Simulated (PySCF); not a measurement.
**FH2MgN (SMILES [NH2][Mg][F]) at RPA@M06-2X/def2-SVPD (max memory mb 1860)**

What is the vertical electron affinity of FH2MgN at RPA@M06-2X/def2-SVPD (max memory mb 1860)? Input form: a Python script.

Program for the calculation: PySCF 2.14.0.

**1. Starting point**

FH2MgN: 5 atoms, total charge 0, spin state singlet. As SMILES, `[NH2][Mg][F]`. The coordinates come from a PBE0-D4/def2-TZVP relaxation.

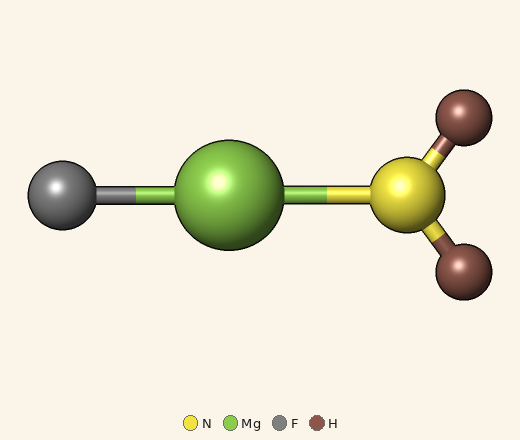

The structure, seen from a chosen angle (nitrogen yellow, magnesium green, fluorine grey, hydrogen brown).

**2. A single-point energy at RPA@M06-2X/def2-SVPD (max memory mb 1860)**

Contents of run.py:

```python
from pyscf import gto, dft
from pyscf.gw.rpa import RPA

mol = gto.M(
    atom='''
N   -0.550500   0.605900  -0.218900
Mg   0.668100  -0.744500   0.240100
F    1.808300  -2.007900   0.669400
H   -0.549300   1.554100   0.125000
H   -1.326800   0.518800  -0.857000
''',
    basis='def2-svpd',
    charge=0,
    max_memory=1860,
    verbose=4,
    spin=0,
)

ks = dft.RKS(mol, xc='m06-2x')
ks.kernel()

rpa = RPA(ks, frozen=3)
rpa.kernel()
e_exx = ks.to_hf().energy_tot(ks.make_rdm1())
e_final = e_exx + rpa.e_corr
print('E(%s) = %.9f' % ('M06-2X', e_final))
ks.analyze()
```

On the command line:

```
$ OMP_NUM_THREADS=1 python run.py
```

What it wrote:

```text
PySCF version 2.14.0

[... 90 lines left out ...]
Two-electron Coulomb Energy =          253.857971984563619
[... 10 lines left out ...]
MO #8   energy= -1.18235768576117  occ= 2
[... 8 lines left out ...]
MO #17  energy= 0.00197677238572469 occ= 0
[... 8 lines left out ...]
MO #26  energy= 0.177506472508361  occ= 0
[... 8 lines left out ...]
MO #35  energy= 0.343648671901858  occ= 0
[... 8 lines left out ...]
MO #44  energy= 0.57332247774313   occ= 0
[... 8 lines left out ...]
MO #53  energy= 0.848138762972896  occ= 0
[... 8 lines left out ...]
MO #62  energy= 1.65479921124796   occ= 0
[... 8 lines left out ...]
MO #71  energy= 2.64580091265076   occ= 0
[... 8 lines left out ...]
MO #80  energy= 3.57184506946675   occ= 0
[... 88 lines left out ...]
Dipole moment(X, Y, Z, Debye): -1.45288,  1.61188, -0.54843
```

It took 7.2 s on 1 thread of Intel Xeon Platinum 8488C (Sapphire Rapids), shared host; peak memory 0.4 GiB.

**3. The doublet anion, same level**

Contents of input.py:

```python
from pyscf import gto, dft
from pyscf.gw.urpa import URPA

system = gto.M(
    atom='''
N       -0.550500       0.605900      -0.218900
Mg       0.668100      -0.744500       0.240100
F        1.808300      -2.007900       0.669400
H       -0.549300       1.554100       0.125000
H       -1.326800       0.518800      -0.857000
''',
    charge=-1,
    verbose=4,
    spin=1,
    basis='def2-svpd',
    max_memory=1860,
)

mf = dft.UKS(system, xc='m06-2x')
mf.kernel()
if not mf.converged:
    mf = mf.newton().run(mf.mo_coeff, mf.mo_occ)

rpa = URPA(mf, frozen=3)
rpa.kernel()
e_exx = mf.to_hf().energy_tot(mf.make_rdm1())
energy = e_exx + rpa.e_corr
print('E(%s) = %.9f' % ('M06-2X', energy))
dip = mf.dip_moment()
pop, q = mf.mulliken_pop()
```

On the command line:

```
$ OMP_NUM_THREADS=1 python input.py
```

What it wrote:

```text
PySCF version 2.14.0

[... 55 lines left out ...]
WARN: HOMO -0.115976088921269 >= LUMO -0.115976088921271
[... 54 lines left out ...]
converged SCF energy = -355.705162781634  <S^2> = 0.75248831  2S+1 = 2.0024868
[... 6 lines left out ...]
******** <class 'pyscf.df.df.DF'> ********
auxbasis = auxmol.basis = {'F': 'def2-svpd-ri', 'H': 'def2-svpd-ri', 'Mg': 'def2-svpd-ri', 'N': 'def2-svpd-ri'}
Lowest orbital energy difference: ( 9.8274e-02,  1.5981e-01)
E(URPA) = -354.819804880618  E_corr = -0.584012048465052  E_hf = -354.235792832153
E(M06-2X) = -355.111333687

WARN: System has nonzero charge -1; the dipole moment is origin-dependent.
Location of origin: [0. 0. 0.]

Dipole moment(X, Y, Z, Debye): -3.81777,  4.25149, -1.38489
 ** Mulliken pop       alpha | beta **
pop of  0 N 1s        0.99419 | 0.99388
pop of  0 N 2s        0.50590 | 0.47838
pop of  0 N 3s        0.20970 | 0.22262
[... 77 lines of this table left out ...]
In total            16.00000 | 15.00000
 ** Mulliken atomic charges   ( Nelec_alpha | Nelec_beta ) **
charge of  0N =      0.34438  (     3.04569      3.60993 )
charge of  1Mg =     -0.14783  (     6.88555      5.26228 )
charge of  2F =     -0.64470  (     4.68476      4.95994 )
charge of  3H =     -0.27595  (     0.69202      0.58394 )
charge of  4H =     -0.27589  (     0.69198      0.58391 )
```

It took 14 s on 1 thread of Intel Xeon Platinum 8488C (Sapphire Rapids), shared host; peak memory 0.41 GiB.

**4. Summary of results**

Level: RPA@M06-2X/def2-SVPD (max memory mb 1860), 3 core orbitals frozen.

| quantity | value |
| --- | --- |
| singlet FH2MgN: total energy | -355.11621 Eh |
| singlet FH2MgN: dipole moment (M06-2X Kohn–Sham density) | 2.24 D |
| singlet FH2MgN: HOMO energy (M06-2X Kohn–Sham orbitals) | -8.05 eV |
| singlet FH2MgN: LUMO energy (M06-2X Kohn–Sham orbitals) | -0.71 eV |
| singlet FH2MgN: HOMO–LUMO gap (M06-2X Kohn–Sham orbitals) | 7.33 eV |
| singlet FH2MgN: RPA correlation energy (valence) | -558.6 mEh |
| doublet anion: total energy | -355.11133 Eh |
| doublet anion: HOMO energy (M06-2X Kohn–Sham orbitals) (highest over α and β) | 0.93 eV |
| doublet anion: LUMO energy (M06-2X Kohn–Sham orbitals) (lowest over α and β) | 1.24 eV |
| doublet anion: RPA correlation energy (valence) | -584.0 mEh |
| doublet anion: ⟨S²⟩ | 0.752 |
| vertical electron affinity (to the doublet anion) | -0.133 eV |

**Reading.** The anion lies 0.13 eV (3.1 kcal/mol) above the neutral: the electron isn't bound at this level, and such a value depends on the basis. Mulliken charges (singlet FH2MgN) of the mean-field density run from -0.91 on F3 to +1.47 on Mg2; in a basis this large or diffuse they mean little. The HOMO of this anion lies above zero, so its frontier levels hang on the basis. The HOMO (doublet anion) lies at positive energy, 0.93 eV: the electron is unbound at this level or held by a compact basis; values depend on the basis.
